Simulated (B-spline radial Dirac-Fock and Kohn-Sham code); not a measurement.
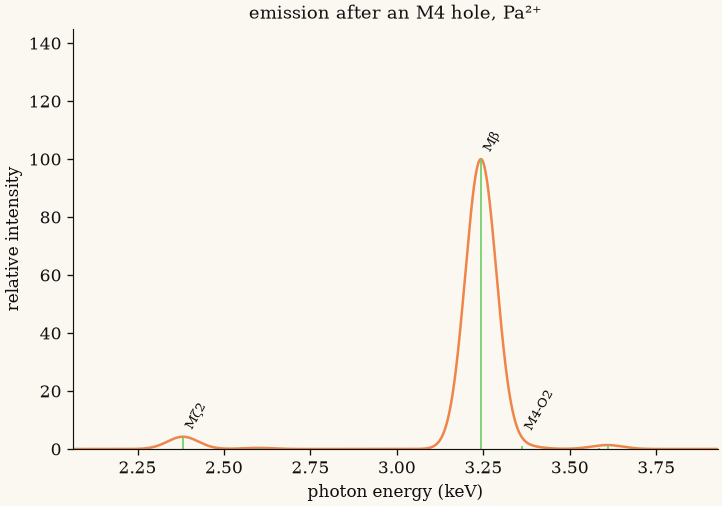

X-ray emission lines that fill an M4 (3d3/2) hole, broadened by a Gaussian of 110 eV full width, as by a silicon detector. Multiplet splitting by the open shell is left out. The figure is for protactinium in charge state +2 (Pa²⁺) ([Rn] 5f2 6d1). Method: independent-particle rates on relativistic LDA orbitals of the hole state (multipoles to L = 3), energies from Dirac–Fock ΔSCF (computed with a B-spline radial code).

The strongest line is M4-N6 (Mβ) at 3.2428 keV with 93.4 % of the photons, then M4-N2 (Mζ2) at 2.3812 keV (3.9 %), M4-O6 at 3.6103 keV (1.1 %), M4-O2 at 3.3623 keV (0.90 %), M4-N3 at 2.5983 keV (0.36 %). The hole has a width of 3.63 eV and a fluorescence yield of 0.0459.
